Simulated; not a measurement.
**Geometry relaxation of GaN2**

System: GaN2 (slab, 3 atoms in the cell).
Method: DFT PBE+D3(BJ), scalar-relativistic, plane waves, PAW, PAW set soft_1.

The input holds or restrains some coordinates. Forces given for the steps count only the free coordinates.

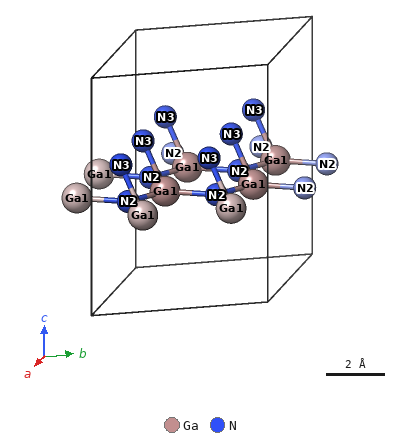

The structure as given in the input (ball-and-stick view of the 2 × 2 repeat of the cell, with the vacuum cut short, seen slightly off an axis; neighbours outside the cell are drawn fainter; atoms are numbered from 1 in the order of the input). An atom can appear more than once, as a periodic image.

**Input file**
```yaml
crystal:
  lattice:
    - [3.2065727982, 0.0, 0.0]
    - [-1.6032863991, 2.7769735023, 0.0]
    - [0.0, 0.0, 15.5]
  atoms:
    - { symbol: Ga, position: [0.3333333333, 0.6666666667, 0.2580645161] }
    - { symbol: "N", position: [0.6666666667, 0.3333333333, 0.2580645161] }
    - { symbol: "N", position: [1.0, 1.3333333333, 0.3625806452], spin: 3.0 }
basis:
  ecutwfc: 420
kpoints:
  mp_grid: { grid: [9, 9, 1] }
hamiltonian:
  xc: pbe
  pseudopotentials: { kind: paw, paw: { folder: soft_1 } }
  dispersion: d3bj
scf:
  occupations: { method: gaussian, width: 0.05 }
output:
  forces: true
  eigenvalues: true
  populations: true
magnetization:
  spin_polarized: true
relax:
  adjacent_minimum: "off"
  f_tol: 0.025
  max_steps: 30
  constraints: [{ sites: [] }, { sites: [2], fix: xy }]
efield:
  axis: 3
  dipole_correction: true
  ramp_width: 0.04
```

Hardware: 1 thread of Arm Neoverse V2, 24 GiB of memory available, shared host.

Launched with:
```bash
dft run input.yaml --threads 1 --pin off --max-ram 3072MiB --backend cpu --events-out ev --progress --plain --runs-dir out
```

**The program's output**
```
Error: invalid value for `relax.constraints`: `sites: []` names no atom of the resolved cell
```

**What the run reported**

- outcome: refused by the program

**What went wrong**

The program refused the input: “invalid value for `relax.constraints`: `sites: []` names no atom of the resolved cell”

Time and hardware: the PBE+D3(BJ) relaxation behind this (3 atoms in its input) lasted 0.05 s of wall time on one thread of Arm Neoverse V2. The machine was shared with other jobs. The program was a development build.
